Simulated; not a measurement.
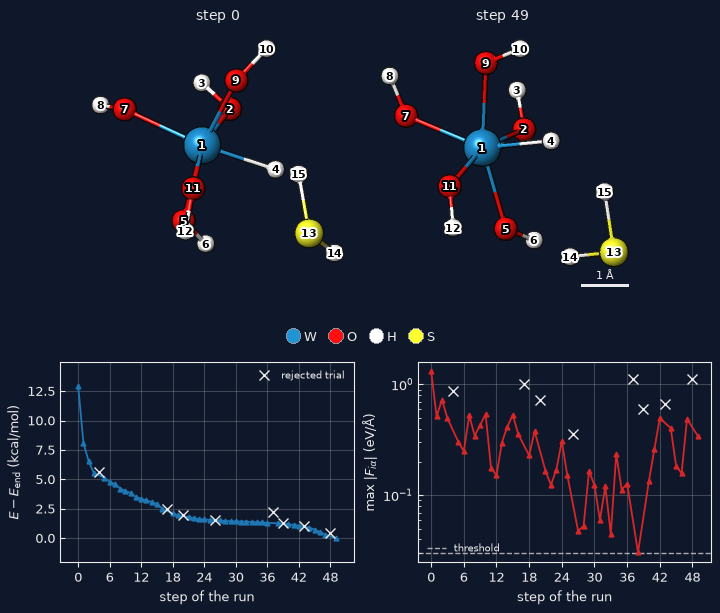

First and last geometry of a relaxation of WH₈SO₅, with the history of the run. A ball-and-stick model, seen from a free direction.

The run was meant to prepare an end point of a later path (reaction) calculation, from a guessed geometry; whether the relaxed structure still is that end point isn't judged here.

Method: RHF/def2-SVP. Set-up: no spin polarisation; force threshold 0.03 eV/Å; at most 50 steps.

Did the run converge, and what did it change?

Answer. The relaxation stopped without meeting its thresholds, so the last structure isn't shown to be converged. It used up its limit of 50 steps. Over 41 accepted moves (49 points after the start) the energy falls by 12.9 kcal/mol. Largest force component: 1.3 eV/Å at the start, 0.34 eV/Å at the end. The line search rejected the trial steps at points 4, 17, 20, 26, 37, 39, 43, 48 of the run, counted from 0. H14 moves most after the best rigid fit: 1.34 Å. Largest moves by element: H 1.34 Å, S 1.20 Å, O 0.91 Å, W 0.10 Å. Near-neighbour distances that change, for instance: W1–O9 1.850 → 1.941 Å, S13–H15 1.371 → 1.336 Å, W1–O2 1.952 → 1.917 Å, W1–O7 1.907 → 1.890 Å. Bond angles that change, for instance: W1–O9–H10 148.4° → 121.2°, O5–W1–O7 93.0° → 119.2°, O7–W1–O9 100.0° → 78.7°.

```json
{"step": "0", "E − E(0), kcal/mol": "0.00", "largest force component, eV/Å": "1.3258", "note": ""}
{"step": "1", "E − E(0), kcal/mol": "-4.83", "largest force component, eV/Å": "0.5181", "note": ""}
{"step": "2", "E − E(0), kcal/mol": "-6.41", "largest force component, eV/Å": "0.7263", "note": ""}
{"step": "3", "E − E(0), kcal/mol": "-7.41", "largest force component, eV/Å": "0.4937", "note": ""}
{"step": "4", "E − E(0), kcal/mol": "-7.32", "largest force component, eV/Å": "0.8727", "note": "rejected"}
{"step": "5", "E − E(0), kcal/mol": "-7.79", "largest force component, eV/Å": "0.3037", "note": ""}
{"step": "6", "E − E(0), kcal/mol": "-8.15", "largest force component, eV/Å": "0.2501", "note": ""}
{"step": "7", "E − E(0), kcal/mol": "-8.32", "largest force component, eV/Å": "0.5255", "note": ""}
{"step": "8", "E − E(0), kcal/mol": "-8.71", "largest force component, eV/Å": "0.3455", "note": ""}
{"step": "9", "E − E(0), kcal/mol": "-8.92", "largest force component, eV/Å": "0.4302", "note": ""}
{"step": "10", "E − E(0), kcal/mol": "-9.10", "largest force component, eV/Å": "0.5388", "note": ""}
{"step": "12", "E − E(0), kcal/mol": "-9.58", "largest force component, eV/Å": "0.1512", "note": ""}
{"step": "14", "E − E(0), kcal/mol": "-9.86", "largest force component, eV/Å": "0.4173", "note": ""}
{"step": "16", "E − E(0), kcal/mol": "-10.43", "largest force component, eV/Å": "0.3558", "note": ""}
{"step": "18", "E − E(0), kcal/mol": "-10.82", "largest force component, eV/Å": "0.2293", "note": ""}
{"step": "20", "E − E(0), kcal/mol": "-10.99", "largest force component, eV/Å": "0.7223", "note": "rejected"}
{"step": "22", "E − E(0), kcal/mol": "-11.22", "largest force component, eV/Å": "0.1240", "note": ""}
{"step": "24", "E − E(0), kcal/mol": "-11.32", "largest force component, eV/Å": "0.3070", "note": ""}
{"step": "26", "E − E(0), kcal/mol": "-11.38", "largest force component, eV/Å": "0.3572", "note": "rejected"}
{"step": "28", "E − E(0), kcal/mol": "-11.47", "largest force component, eV/Å": "0.0529", "note": ""}
{"step": "31", "E − E(0), kcal/mol": "-11.52", "largest force component, eV/Å": "0.0601", "note": ""}
{"step": "33", "E − E(0), kcal/mol": "-11.56", "largest force component, eV/Å": "0.0447", "note": ""}
{"step": "35", "E − E(0), kcal/mol": "-11.59", "largest force component, eV/Å": "0.1127", "note": ""}
{"step": "37", "E − E(0), kcal/mol": "-10.69", "largest force component, eV/Å": "1.1231", "note": "rejected"}
{"step": "39", "E − E(0), kcal/mol": "-11.67", "largest force component, eV/Å": "0.6010", "note": "rejected"}
{"step": "41", "E − E(0), kcal/mol": "-11.81", "largest force component, eV/Å": "0.2599", "note": ""}
{"step": "43", "E − E(0), kcal/mol": "-11.85", "largest force component, eV/Å": "0.6671", "note": "rejected"}
{"step": "45", "E − E(0), kcal/mol": "-12.20", "largest force component, eV/Å": "0.1850", "note": ""}
{"step": "47", "E − E(0), kcal/mol": "-12.62", "largest force component, eV/Å": "0.4873", "note": ""}
{"step": "49", "E − E(0), kcal/mol": "-12.93", "largest force component, eV/Å": "0.3427", "note": ""}
```

Limits of the set-up: the start holds two separate molecules, 2.2 Å apart at their closest, whose relative position is a soft coordinate and is computed without a dispersion correction; Hartree-Fock leaves out electron correlation.

Timing: the run behind this (15 atoms in its input) lasted 4 min of wall time on 4 threads of Intel Xeon Platinum 8259CL (Skylake/Cascade Lake), with a peak memory of 0.51 GiB. Command: `dft run input.yaml --threads 4 --pin off --max-ram 5120MiB --backend cpu --events-out ev --progress --plain --runs-dir out`. The host was shared, and the program was a development build.
